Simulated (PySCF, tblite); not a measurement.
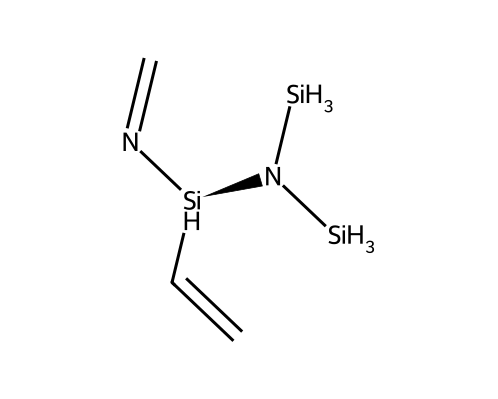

Give its SMILES.

Answer. C=C[Si@@H](N=C)N([SiH3])[SiH3]

Give the formula, hydrogens included.

Answer. C3H12N2Si3.

An optimisation with GFN2-xTB gave a structure of which point group?

Answer. C1.

The parts below concern this one geometry. Atoms keep their numbers from picture to picture. Computed geometry: GFN2-xTB optimisation. A GFN2-xTB frequency run at this geometry shows a minimum.

**Shape**

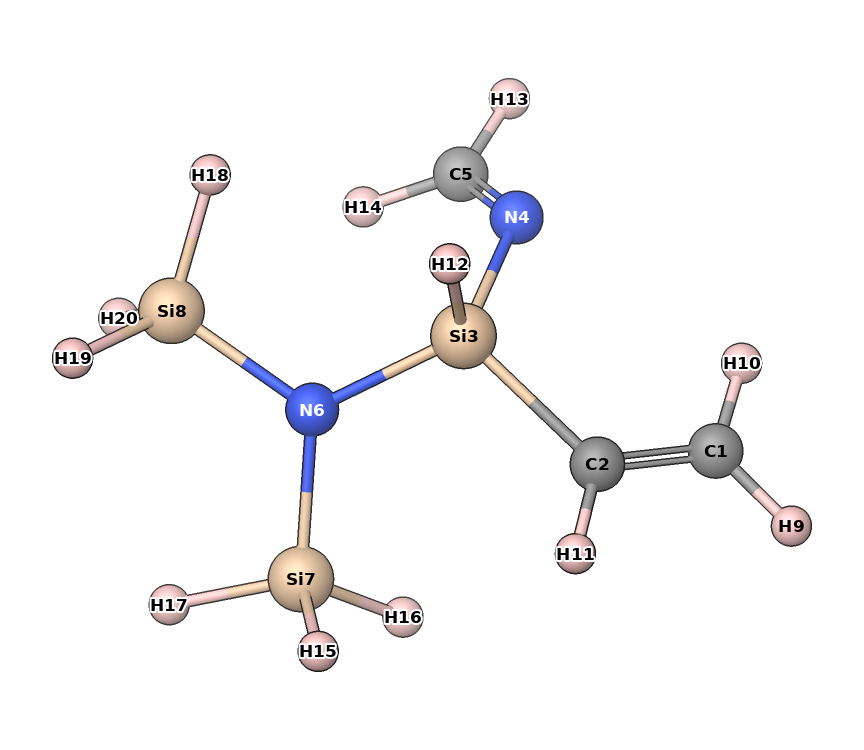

Depth is shown by fading: the farther an atom, the more it takes the colour of the background. A GFN2-xTB frequency run at this geometry shows a minimum.

Find the stereocentres and stereogenic double bonds.

Answer. Centres: Si3.

Give the R/S and E/Z labels.

Answer. Si3: S (priorities N6 > N4 > C2 > H12).

**Electronic properties**

A GFN2-xTB frequency run at this geometry shows a minimum. Level of theory: PBE0/pcSseg-1, gas phase (PySCF 2.14.0).

What does the calculation give?

- dipole moment: 1.21 D
- HOMO energy (Kohn–Sham orbital): −6.90 eV
- LUMO energy (Kohn–Sham orbital): −0.79 eV
- HOMO–LUMO gap: 6.10 eV

**Bond orders**

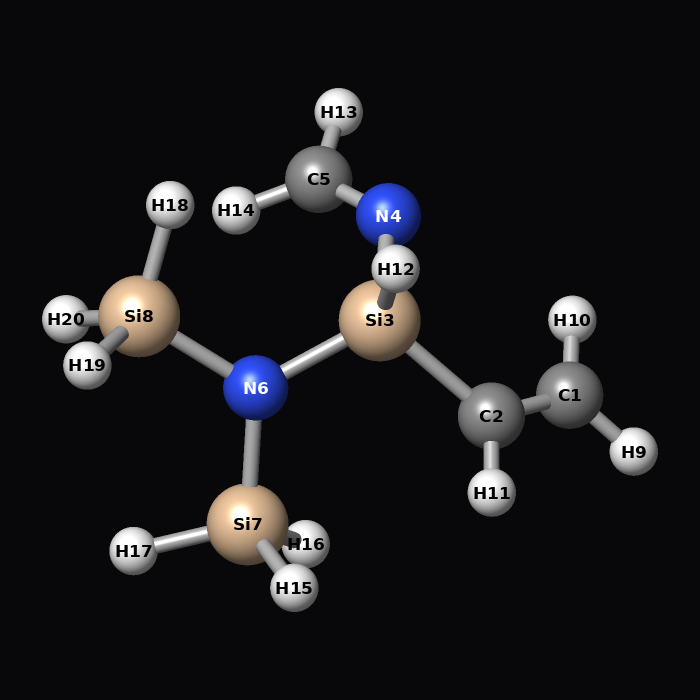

Every bond is drawn as one stick. A GFN2-xTB frequency run at this geometry shows a minimum. Method: PBE0/pcSseg-1 (PySCF 2.14.0).

List the Mayer bond orders of C1–C2, C2–Si3, Si3–N4, Si3–N6, N4–C5, N6–Si7, N6–Si8 (bonds between heavy atoms, one of each equivalent set).

```csv
bond,Mayer order,length (Å)
C1–C2,2.01,1.322
C2–Si3,0.87,1.875
Si3–N4,0.96,1.733
Si3–N6,0.86,1.752
N4–C5,1.97,1.246
N6–Si7,0.89,1.744
N6–Si8,0.88,1.740
```

**Quadrupole coupling**

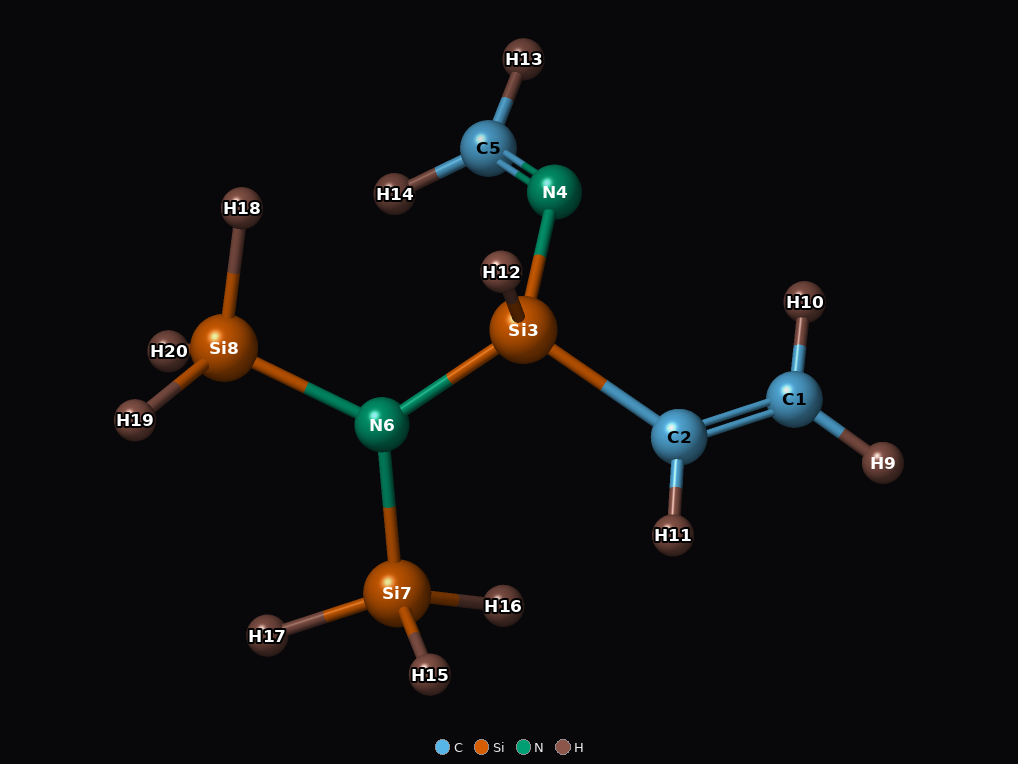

A GFN2-xTB frequency run at this geometry shows a minimum. Electric field gradients from the ground-state density, PBE0/pcSseg-1 (PySCF 2.14.0), non-relativistic apart from any core potentials.

Give the largest field-gradient component, the quadrupole coupling constant and the asymmetry for 14N at N4 (Q = 20.44 mb), 14N at N6 (Q = 20.44 mb).

| atom | V_zz (a.u.) | e²qQ/h (MHz) | η |
| --- | --- | --- | --- |
| N4 | −1.030 | −4.95 | 0.83 |
| N6 | −0.575 | −2.76 | 0.10 |

**NMR shielding**

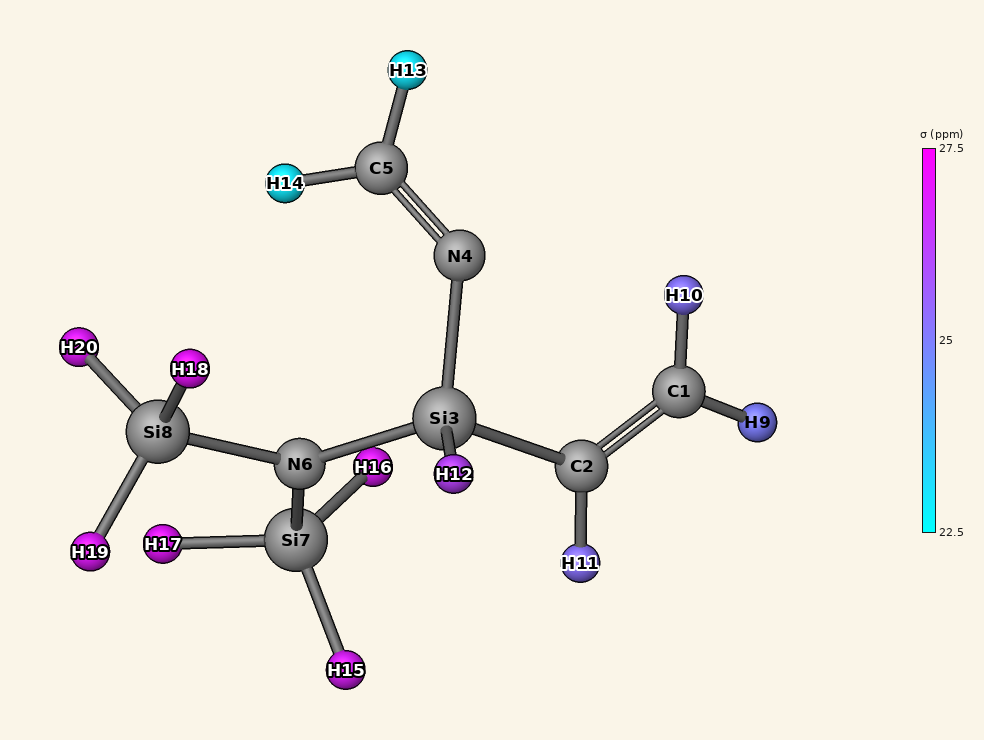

Atoms are coloured by their isotropic NMR shieldings (H only, the others grey). A GFN2-xTB frequency run at this geometry shows a minimum. Method: GIAO PBE0/pcSseg-1 NMR shielding, non-relativistic, gas phase (PySCF 2.14.0).

List the isotropic NMR shieldings of the H atoms.

| atom | σ (ppm) |
| --- | --- |
| H9 | 24.99 |
| H10 | 25.18 |
| H11 | 25.23 |
| H12 | 26.17 |
| H13 | 22.92 |
| H14 | 22.89 |
| H15 | 26.87 |
| H16 | 26.96 |
| H17 | 27.05 |
| H18 | 27.11 |
| H19 | 26.97 |
| H20 | 26.96 |

The geometry is semi-empirical. Around Si such bond lengths and angles can be off by a tenth of an ångström or more and by several degrees, and values that hang on the shape move with them.

Wall-clock with 20 atoms in the input: PBE0/pcSseg-1 NMR shielding in PySCF, 53 s, on one thread of Intel Xeon Platinum 8488C. The hosts were shared with other jobs, which can slow a run.
